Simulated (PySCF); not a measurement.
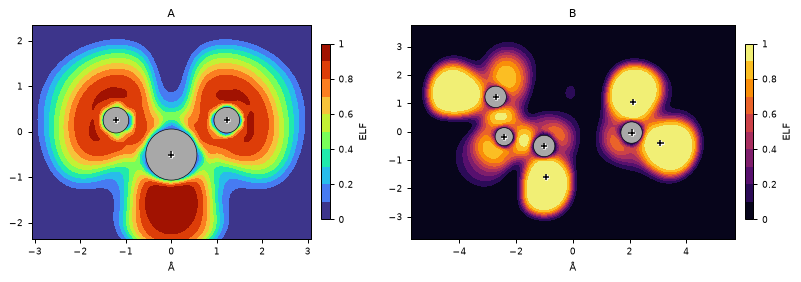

The electron localisation function of 2 systems, each on a plane through atoms (crosses mark nuclei in the plane; grey discs cover the cores).

The calculation used PBE0/def2-SVPD, SCF density, gas phase in PySCF 2.14.0.

System 1: C₆H₁₅N (n-methylisoamylamine), the plane of atoms N2, C3 and H13. Geometry: GFN2-xTB.

```yaml
atoms:
  - { symbol: C, position_ang: [2.9777, 0.1058, 0.7250] }
  - { symbol: N, position_ang: [2.4439, -0.0396, -0.6134] }
  - { symbol: C, position_ang: [1.0677, 0.3874, -0.7729] }
  - { symbol: C, position_ang: [0.0224, -0.4641, -0.0356] }
  - { symbol: C, position_ang: [-1.4204, -0.1107, -0.4087] }
  - { symbol: C, position_ang: [-1.7997, 1.2899, 0.0664] }
  - { symbol: C, position_ang: [-2.3810, -1.1379, 0.1891] }
  - { symbol: H, position_ang: [2.4910, -0.5276, 1.4802] }
  - { symbol: H, position_ang: [2.8715, 1.1472, 1.0294] }
  - { symbol: H, position_ang: [4.0386, -0.1412, 0.7031] }
  - { symbol: H, position_ang: [2.5398, -1.0043, -0.9177] }
  - { symbol: H, position_ang: [1.0137, 1.4258, -0.4374] }
  - { symbol: H, position_ang: [0.8502, 0.3653, -1.8457] }
  - { symbol: H, position_ang: [0.2031, -1.5145, -0.2858] }
  - { symbol: H, position_ang: [0.1479, -0.3527, 1.0437] }
  - { symbol: H, position_ang: [-1.5115, -0.1446, -1.5007] }
  - { symbol: H, position_ang: [-1.1810, 2.0463, -0.4085] }
  - { symbol: H, position_ang: [-1.6788, 1.3694, 1.1450] }
  - { symbol: H, position_ang: [-2.8386, 1.5011, -0.1779] }
  - { symbol: H, position_ang: [-3.4051, -0.9204, -0.1055] }
  - { symbol: H, position_ang: [-2.3274, -1.1192, 1.2757] }
  - { symbol: H, position_ang: [-2.1343, -2.1419, -0.1489] }
```

System 2: SO₂ (SMILES O=S=O), the molecular plane. Geometry: GFN2-xTB.

```
atom    x (Å)    y (Å)    z (Å)
   O  -1.2036   0.3006  -0.0030
   S  -0.0167  -0.5045  -0.0103
   O   1.2317   0.2013   0.0007
```

Which map belongs to which system?

Panel A is system 2, SO₂: the plane holds O and S. S–O (1.43 Å): the ELF peaks at about 0.85 between the atoms, as expected for a polar covalent bond. Panel B is system 1, C₆H₁₅N: the plane holds C, N and H. C–N (1.45 Å): the ELF peaks at about 0.95 between the atoms (a shared electron pair).

Of two timed runs behind this (TDDFT PBE0/def2-SVPD; inputs of 3 to 22 atoms), the shorter took 2.5 s of wall time and the longer 94 s, on one thread of Arm Neoverse N1 or Arm Neoverse V1. The hosts were shared, so the times are rough.
